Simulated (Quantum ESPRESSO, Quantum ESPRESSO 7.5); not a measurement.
**1T-MgI2, 1 layer: solver and mixing choices**

Aim: which eigensolver and mixing brings 1T-MgI2, 1 layer to self-consistency fastest, and whether the result stays the same.

Program: Quantum ESPRESSO 7.5. Level of theory: plane-wave DFT, PBE, GBRV ultrasoft pseudopotentials. Results are calculated unless marked as measured.

## (1) Starting point

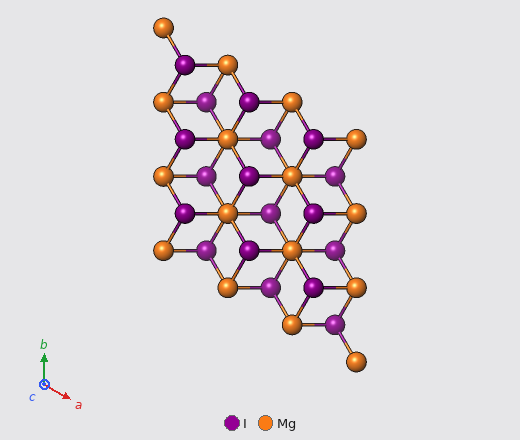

Start, viewed from above; iodine purple, magnesium orange. 3×3×1 cells are drawn. Some periodic images of atoms are drawn too.

The cell holds 3 atoms: 2 I and 1 Mg. Cell: a = 4.200 Å, b = 4.200 Å, c = 19.592 Å, α = 90.0°, β = 90.0°, γ = 120.0°. It derives from MgI2. Vacuum lies along c.

## (2) Ground state: david, local-TF mixing, beta 0.4, history 8

The first run is the reference of the series.

Contents of c0.in:

```
&control
  prefix = 'c0'
  outdir = './out'
  pseudo_dir = './pseudo'
  calculation = 'scf'
  tprnfor = .true.
/
&system
  ibrav = 0
  nat = 3
  ntyp = 2
  ecutwfc = 40
  ecutrho = 200
  occupations = 'smearing'
  smearing = 'fd'
  degauss = 0.004
  assume_isolated = 'esm'
  esm_bc = 'bc1'
/
&electrons
  conv_thr = 1e-07
  mixing_beta = 0.4
  electron_maxstep = 80
  mixing_mode = 'local-TF'
  diagonalization = 'david'
  mixing_ndim = 8
/
ATOMIC_SPECIES
  I   126.9045  i_pbe_v1.uspp.F.UPF
  Mg  24.3050  mg_pbe_v1.4.uspp.F.UPF
CELL_PARAMETERS angstrom
  4.20000000000000 0.00000000000000 0.00000000000000
  -2.10000000000000 3.63730669589464 0.00000000000000
  0.00000000000000 0.00000000000000 19.59210358589312
ATOMIC_POSITIONS crystal
  I   0.666666666667 0.333333333333 -0.066151742577
  Mg  0.000000000000 0.000000000000 0.000000000000
  I   0.333333333333 0.666666666667 0.066151742577
K_POINTS automatic
  6 6 1 0 0 0
```

Started as:

```console
> OMP_NUM_THREADS=1 mpirun -n 4 pw.x -nk 2 -in c0.in > c0.out
```

What it wrote:

```text
Program PWSCF v.7.5 starts
[citation notice left out]

     Parallel version (MPI & OpenMP), running on       4 processor cores
     Number of MPI processes:                 4
     Threads/MPI process:                     1

     MPI processes distributed on     1 nodes
[...]
Current dimensions of program PWSCF are:
     Max number of different atomic species (ntypx) = 10
     Max number of k-points (npk) =  40000
     Max angular momentum in pseudopotentials (lmaxx) =  4
     Message from routine setup:
     using ibrav=0 with symmetry is DISCOURAGED, use correct ibrav instead

     K-points division:     npool     =       2
     R & G space division:  proc/nbgrp/npool/nimage =       2
     Subspace diagonalization in iterative solution of the eigenvalue problem:
     a serial algorithm will be used

     Parallelization info
     --------------------
     sticks:   dense  smooth     PW     G-vecs:    dense   smooth      PW
     Min         429     342     99                48212    34446    5489
     Max         430     343    100                48213    34451    5506
     Sum         859     685    199                96425    68897   10995

     Using Slab Decomposition

     bravais-lattice index     =            0
     lattice parameter (alat)  =       7.9368  a.u.
     unit-cell volume          =    2019.7931 (a.u.)^3
     number of atoms/cell      =            3
     number of atomic types    =            2
     number of electrons       =        24.00
     number of Kohn-Sham states=           16
     kinetic-energy cutoff     =      40.0000  Ry
     charge density cutoff     =     200.0000  Ry
     scf convergence threshold =      1.0E-07
     mixing beta               =       0.4000
     number of iterations used =            8  local-TF  mixing
     Exchange-correlation=  SLA  PW   PBX  PBC
                           (   1   4   3   4   0   0   0)

     Effective Screening Medium Method
     =================================
     Boundary Conditions: Vacuum-Slab-Vacuum
     total charge in unit cell        =   0.0000
     grid points for fit at edges     =        4

     celldm(1)=   7.936850  celldm(2)=   0.000000  celldm(3)=   0.000000
     celldm(4)=   0.000000  celldm(5)=   0.000000  celldm(6)=   0.000000

     crystal axes: (cart. coord. in units of alat)
               a(1) = (   1.000000   0.000000   0.000000 )
               a(2) = (  -0.500000   0.866025   0.000000 )
               a(3) = (   0.000000   0.000000   4.664787 )

     reciprocal axes: (cart. coord. in units 2 pi/alat)
               b(1) = (  1.000000  0.577350 -0.000000 )
               b(2) = (  0.000000  1.154701  0.000000 )
               b(3) = (  0.000000 -0.000000  0.214372 )

     PseudoPot. # 1 for I  read from file:
     ./pseudo/i_pbe_v1.uspp.F.UPF
     Pseudo is Ultrasoft + core correction, Zval =  7.0
     Generated by new atomic code, or converted to UPF format
     Using radial grid of  893 points,  6 beta functions with:
                l(1) =   0
                l(2) =   0
                l(3) =   1
                l(4) =   1
                l(5) =   2
                l(6) =   2
     Q(r) pseudized with  8 coefficients,  rinner =    1.500   1.500   1.500
                                                       1.500   1.500

     PseudoPot. # 2 for Mg read from file:
     ./pseudo/mg_pbe_v1.4.uspp.F.UPF
     Pseudo is Ultrasoft, Zval = 10.0
     Generated by new atomic code, or converted to UPF format
     Using radial grid of  821 points,  7 beta functions with:
                l(1) =   0
                l(2) =   0
                l(3) =   0
                l(4) =   1
                l(5) =   1
                l(6) =   2
                l(7) =   2
     Q(r) pseudized with  8 coefficients,  rinner =    1.200   1.200   1.200
                                                       1.200   1.200

     atomic species   valence    mass     pseudopotential
     I                 7.00   126.90450     I ( 1.00)
     Mg               10.00    24.30500     Mg( 1.00)

     12 Sym. Ops., with inversion, found

   Cartesian axes

     site n.     atom                  positions (alat units)
         1        I      tau(   1) = (   0.5000000   0.2886751  -0.3085838  )
         2        Mg     tau(   2) = (   0.0000000   0.0000000   0.0000000  )
         3        I      tau(   3) = (  -0.0000000   0.5773503   0.3085838  )

     number of k points=     7  Fermi-Dirac smearing, width (Ry)=  0.0040
                       cart. coord. in units 2pi/alat
        k(    1) = (   0.0000000   0.0000000   0.0000000), wk =   0.0555556
        k(    2) = (   0.0000000   0.1924501   0.0000000), wk =   0.3333333
        k(    3) = (   0.0000000   0.3849002   0.0000000), wk =   0.3333333
        k(    4) = (   0.0000000  -0.5773503   0.0000000), wk =   0.1666667
        k(    5) = (   0.1666667   0.2886751   0.0000000), wk =   0.3333333
        k(    6) = (   0.1666667   0.4811252   0.0000000), wk =   0.6666667
        k(    7) = (   0.3333333   0.5773503   0.0000000), wk =   0.1111111

     Dense  grid:    96425 G-vectors     FFT dimensions: (  36,  36, 180)

     Smooth grid:    68897 G-vectors     FFT dimensions: (  32,  32, 150)

     Estimated max dynamical RAM per process >     118.59 MB

     Estimated total dynamical RAM >     450.82 MB

     Check: negative core charge=   -0.000002

     Initial potential from superposition of free atoms

     starting charge      23.6996, renormalised to      24.0000

     negative rho (up, down):  5.597E-04 0.000E+00
     Starting wfcs are   13 randomized atomic wfcs +    3 random wfcs

     total cpu time spent up to now is        1.6 secs

     per-process dynamical memory:    41.4 Mb

     Self-consistent Calculation

     iteration #  1     ecut=    40.00 Ry     beta= 0.40
     Davidson diagonalization with overlap
     ethr =  1.00E-02,  avg # of iterations = 11.0

     Threshold (ethr) on eigenvalues was too large:
     Diagonalizing with lowered threshold

     Davidson diagonalization with overlap
     c_bands:  2 eigenvalues not converged
     ethr =  3.35E-04,  avg # of iterations = 14.3

     negative rho (up, down):  2.315E-04 0.000E+00

     total cpu time spent up to now is        4.1 secs

     total energy              =    -256.81033800 Ry
     estimated scf accuracy    <       0.06958234 Ry

     iteration #  2     ecut=    40.00 Ry     beta= 0.40
[...]
negative rho (up, down):  1.724E-05 0.000E+00

[...]
total energy              =    -256.78123211 Ry
     estimated scf accuracy    <       0.04500314 Ry

     iteration #  3     ecut=    40.00 Ry     beta= 0.40
[...]
negative rho (up, down):  3.144E-05 0.000E+00

[...]
total energy              =    -256.79466060 Ry
     estimated scf accuracy    <       0.00250460 Ry

     iteration #  4     ecut=    40.00 Ry     beta= 0.40
[...]
c_bands:  2 eigenvalues not converged
     c_bands:  3 eigenvalues not converged
     c_bands:  2 eigenvalues not converged
[...]
negative rho (up, down):  4.337E-05 0.000E+00

[...]
total energy              =    -256.79914250 Ry
     estimated scf accuracy    <       0.00171269 Ry

     iteration #  5     ecut=    40.00 Ry     beta= 0.40
[...]
c_bands:  1 eigenvalues not converged
     c_bands:  2 eigenvalues not converged
     c_bands:  2 eigenvalues not converged
[...]
negative rho (up, down):  5.111E-04 0.000E+00

[...]
total energy              =    -256.79859514 Ry
     estimated scf accuracy    <       0.00102878 Ry

     iteration #  6     ecut=    40.00 Ry     beta= 0.40
[...]
c_bands:  1 eigenvalues not converged
     c_bands:  1 eigenvalues not converged
     c_bands:  1 eigenvalues not converged
[...]
negative rho (up, down):  5.184E-04 0.000E+00

[...]
total energy              =    -256.79879453 Ry
     estimated scf accuracy    <       0.00004124 Ry

     iteration #  7     ecut=    40.00 Ry     beta= 0.40
[...]
c_bands:  1 eigenvalues not converged
     c_bands:  1 eigenvalues not converged
[...]
negative rho (up, down):  4.303E-04 0.000E+00

[...]
total energy              =    -256.79889510 Ry
     estimated scf accuracy    <       0.00007588 Ry

     iteration #  8     ecut=    40.00 Ry     beta= 0.40
[...]
negative rho (up, down):  3.177E-04 0.000E+00

[...]
total energy              =    -256.79889498 Ry
     estimated scf accuracy    <       0.00002053 Ry

     iteration #  9     ecut=    40.00 Ry     beta= 0.40
[...]
c_bands:  1 eigenvalues not converged
[...]
negative rho (up, down):  3.282E-04 0.000E+00

[...]
total energy              =    -256.79892028 Ry
     estimated scf accuracy    <       0.00005705 Ry

     iteration # 10     ecut=    40.00 Ry     beta= 0.40
[...]
negative rho (up, down):  3.564E-04 0.000E+00

[...]
total energy              =    -256.79889335 Ry
     estimated scf accuracy    <       0.00004237 Ry

     iteration # 11     ecut=    40.00 Ry     beta= 0.40
[...]
negative rho (up, down):  2.921E-04 0.000E+00

[...]
total energy              =    -256.79890623 Ry
     estimated scf accuracy    <       0.00000053 Ry

     iteration # 12     ecut=    40.00 Ry     beta= 0.40
[...]
negative rho (up, down):  2.400E-04 0.000E+00

[...]
total energy              =    -256.79890484 Ry
     estimated scf accuracy    <       0.00001672 Ry

     iteration # 13     ecut=    40.00 Ry     beta= 0.40
[...]
negative rho (up, down):  1.371E-04 0.000E+00

[...]
total energy              =    -256.79891684 Ry
     estimated scf accuracy    <       0.00000036 Ry

     iteration # 14     ecut=    40.00 Ry     beta= 0.40
[...]
negative rho (up, down):  1.210E-04 0.000E+00

[...]
total energy              =    -256.79891778 Ry
     estimated scf accuracy    <       0.00000214 Ry

     iteration # 15     ecut=    40.00 Ry     beta= 0.40
[...]
negative rho (up, down):  1.106E-04 0.000E+00

[...]
total energy              =    -256.79891975 Ry
     estimated scf accuracy    <       0.00000013 Ry

     iteration # 16     ecut=    40.00 Ry     beta= 0.40
[...]
negative rho (up, down):  1.085E-04 0.000E+00

[...]
total energy              =    -256.79891989 Ry
     estimated scf accuracy    <       0.00000037 Ry

     iteration # 17     ecut=    40.00 Ry     beta= 0.40
[...]
negative rho (up, down):  1.065E-04 0.000E+00

[...]
End of self-consistent calculation

          k = 0.0000 0.0000 0.0000 (  8505 PWs)   bands (ev):

   -81.2850 -48.0626 -48.0551 -48.0551 -19.0455 -17.6349  -9.3326  -7.5935
    -7.5935  -6.8188  -6.8188  -6.5645  -2.1690  -1.7769  -0.6831  -0.5486

          k = 0.0000 0.1925 0.0000 (  8588 PWs)   bands (ev):

   -81.2850 -48.0625 -48.0555 -48.0552 -18.8785 -17.6048  -9.3393  -8.6541
    -7.9599  -7.4090  -6.7541  -6.2849  -1.6184  -1.1708  -0.6029  -0.4860

          k = 0.0000 0.3849 0.0000 (  8622 PWs)   bands (ev):

   -81.2850 -48.0624 -48.0562 -48.0554 -18.4591 -17.6027 -10.1658  -9.4223
    -8.4485  -7.7310  -6.8374  -6.4910  -2.3937  -0.8397   0.1549   0.5109

          k = 0.0000-0.5774 0.0000 (  8642 PWs)   bands (ev):

   -81.2850 -48.0623 -48.0565 -48.0554 -18.1326 -17.7034 -10.6922  -9.7115
    -8.6408  -7.4316  -6.9127  -6.8847  -2.7436  -0.6412   0.0450   1.8092

          k = 0.1667 0.2887 0.0000 (  8634 PWs)   bands (ev):

   -81.2850 -48.0624 -48.0559 -48.0554 -18.5825 -17.5879  -9.6905  -9.3542
    -8.7211  -7.3146  -7.2029  -6.2901  -1.5158  -0.4755  -0.3038  -0.1355

          k = 0.1667 0.4811 0.0000 (  8633 PWs)   bands (ev):

   -81.2850 -48.0623 -48.0564 -48.0556 -18.1596 -17.6738 -10.4665  -9.6316
    -9.1031  -7.7346  -7.0604  -6.5338  -1.7909  -0.0311   0.4170   0.6574

[...]
the Fermi energy is    -4.2234 ev

!    total energy              =    -256.79892009 Ry
     estimated scf accuracy    <       0.00000002 Ry
     smearing contrib. (-TS)   =      -0.00000000 Ry
     internal energy E=F+TS    =    -256.79892009 Ry

     The total energy is F=E-TS. E is the sum of the following terms:
     one-electron contribution =     222.00903564 Ry
     hartree contribution      =    -115.53866510 Ry
     xc contribution           =    -114.00553219 Ry
     ewald contribution        =    -249.26375844 Ry

     convergence has been achieved in  17 iterations

     negative rho (up, down):  1.065E-04 0.000E+00

     Forces acting on atoms (cartesian axes, Ry/au):

     atom    1 type  1   force =     0.00000000   -0.00000000   -0.09395425
     atom    2 type  2   force =     0.00000000   -0.00000000    0.00000000
     atom    3 type  1   force =     0.00000000    0.00000000    0.09395425

     Total force =     0.132871     Total SCF correction =     0.000150

[...]
=------------------------------------------------------------------------------=
   JOB DONE.
=------------------------------------------------------------------------------=
[...]
```

Run time: 30 s. Hardware: 4 MPI ranks of Intel Xeon Platinum 8259CL at 2.50GHz (Skylake/Cascade Lake), shared host; peak memory 0.65 GiB; 2 min of CPU time.

This step gave:

```
free energy                                                    : -3493.9273 eV
Fermi energy                                                   : -4.223 eV
valence top, on the run's zero                                 : -6.285 eV
conduction bottom, on the run's zero                           : -2.744 eV
gap by band count                                              : 3.541 eV
vacuum line at the lower end of the cell, over the valence top : 6.285 eV
vacuum line at the upper end of the cell, over the valence top : 6.285 eV
```

Electrostatic potential energy of an electron; zero at the highest filled level of the SCF mesh. Potential energy, planar mean against z:

| z (Å) | potential energy, planar mean (eV) |
| --- | --- |
| -8 | 6.28 |
| -6 | 6.28 |
| -4 | 6.26 |
| -2 | -0.916 |
| 0 | -5.07 |
| 2 | -0.916 |
| 4 | 6.26 |
| 6 | 6.28 |
| 8 | 6.28 |

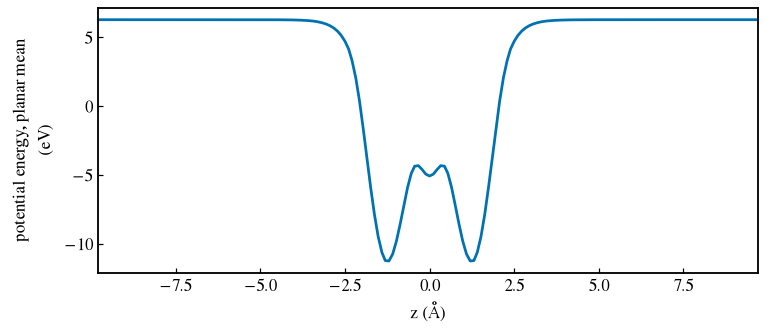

Potential energy, planar mean against z.

The program's own clock; routines nest. Time by routine:

| routine | wall time (s) | calls |
| --- | --- | --- |
| PWSCF | 28.86 | 1 |
| electrons | 26.82 | 1 |
| c_bands | 10.38 | 18 |
| cegterg | 9.34 | 72 |
| h_psi | 6.62 | 720 |
| sum_band | 5.8 | 18 |
| mix_rho | 5.41 | 18 |
| vloc_psi | 5.22 | 720 |
| fftw | 4.79 | 10708 |
| newd | 4.1 | 18 |
| ffts | 2.28 | 2004 |
| init_run | 1.39 | 1 |
| v_of_rho | 1.26 | 18 |
| calbec | 0.92 | 808 |

The vacuum levels are read from the outermost 0.7 Å of the cell on either side.

The run needed 17 iterations to bring the estimated error under 1e-07 Ry; the largest force on any atom, held or free, is 2.42 eV/Å, so this geometry is far from relaxed and its levels are not those of the real material.

Inside the slab this potential holds the local part of the pseudopotentials, which can be repulsive at the nuclei; only its value in the vacuum has a meaning of its own.

## (3) Self-consistent run: david, plain mixing, beta 0.4, history 8

c1.in, as its differences from the input of step 2:

```diff
@@ -1,3 +1,3 @@
 &control
-  prefix = 'c0'
+  prefix = 'c1'
   outdir = './out'
@@ -23,3 +23,3 @@
   electron_maxstep = 80
-  mixing_mode = 'local-TF'
+  mixing_mode = 'plain'
   diagonalization = 'david'
```

Started as:

```console
> OMP_NUM_THREADS=1 mpirun -n 4 pw.x -nk 2 -in c1.in > c1.out
```

What it wrote:

```text
[banner, memory and clock lines left out]
Program PWSCF v.7.5 starts
[...]
Message from routine setup:
[...]
number of electrons       =        24.00
     number of Kohn-Sham states=           16
     kinetic-energy cutoff     =      40.0000  Ry
     charge density cutoff     =     200.0000  Ry
[...]
number of k points=     7  Fermi-Dirac smearing, width (Ry)=  0.0040
[...]
Dense  grid:    96425 G-vectors     FFT dimensions: (  36,  36, 180)
[...]
negative rho (up, down):  5.597E-04 0.000E+00
     Starting wfcs are   13 randomized atomic wfcs +    3 random wfcs
[...]
negative rho (up, down):  3.355E-04 0.000E+00
[...]
estimated scf accuracy    <       0.06958234 Ry
[...]
negative rho (up, down):  2.043E-04 0.000E+00
[...]
estimated scf accuracy    <       0.01396842 Ry
[...]
negative rho (up, down):  1.571E-04 0.000E+00
[...]
estimated scf accuracy    <       0.00359996 Ry
[...]
negative rho (up, down):  1.388E-04 0.000E+00
[...]
estimated scf accuracy    <       0.00080953 Ry
[...]
negative rho (up, down):  1.228E-04 0.000E+00
[...]
estimated scf accuracy    <       0.00011116 Ry
[...]
negative rho (up, down):  1.181E-04 0.000E+00
[...]
estimated scf accuracy    <       0.00007572 Ry
[...]
negative rho (up, down):  1.132E-04 0.000E+00
[...]
estimated scf accuracy    <       0.00001168 Ry
[...]
negative rho (up, down):  1.106E-04 0.000E+00
[...]
estimated scf accuracy    <       0.00000505 Ry
[...]
negative rho (up, down):  1.088E-04 0.000E+00
[...]
estimated scf accuracy    <       0.00000077 Ry
[...]
negative rho (up, down):  1.081E-04 0.000E+00
[...]
estimated scf accuracy    <       0.00000015 Ry
[...]
negative rho (up, down):  1.065E-04 0.000E+00
[...]
the Fermi energy is    -4.9089 ev
!    total energy              =    -256.79892008 Ry
     estimated scf accuracy    <       0.00000001 Ry
     smearing contrib. (-TS)   =      -0.00000000 Ry
     internal energy E=F+TS    =    -256.79892008 Ry
[...]
one-electron contribution =     222.00682192 Ry
     hartree contribution      =    -115.53670290 Ry
     xc contribution           =    -114.00528067 Ry
     ewald contribution        =    -249.26375844 Ry
     convergence has been achieved in  11 iterations
     negative rho (up, down):  1.065E-04 0.000E+00
[...]
Total force =     0.132767     Total SCF correction =     0.000268
[...]
```

Run time: 17 s. Hardware: 4 MPI ranks; peak memory 0.61 GiB; 66 s of CPU time.

Numbers from this step:

* Fermi energy: -4.909 eV

The program's own clock; routines nest. Time by routine:

| routine | wall time (s) | calls |
| --- | --- | --- |
| PWSCF | 16.03 | 1 |
| electrons | 13.98 | 1 |
| c_bands | 7.04 | 12 |
| cegterg | 6.32 | 48 |
| h_psi | 4.46 | 570 |
| sum_band | 3.67 | 12 |
| vloc_psi | 3.51 | 570 |
| fftw | 3.23 | 7264 |
| newd | 2.56 | 12 |
| init_run | 1.36 | 1 |
| v_of_rho | 0.79 | 12 |
| hinit0 | 0.66 | 1 |
| calbec | 0.62 | 634 |
| fft | 0.55 | 166 |

Counted from each run's own zero (the valence top), the vacuum level differs from the first run's by +0 meV.

(Continued in part 2 of 3.)

[Logs are printed without paths, hosts, clocks, repeated set-up lines and the standing remarks that a program may print on its own settings, such as how far it seeks lower states.]

[Hosts, paths, dates, database ids (printed as entryN), source tags and the programs' standing remarks are cut or masked in the printed files.]

[Maps of the electrostatic potential energy from the unnamed code leave out the sawtooth potential of an applied field or a dipole correction, so their vacuum need not be flat; planar profiles and work functions include it.]
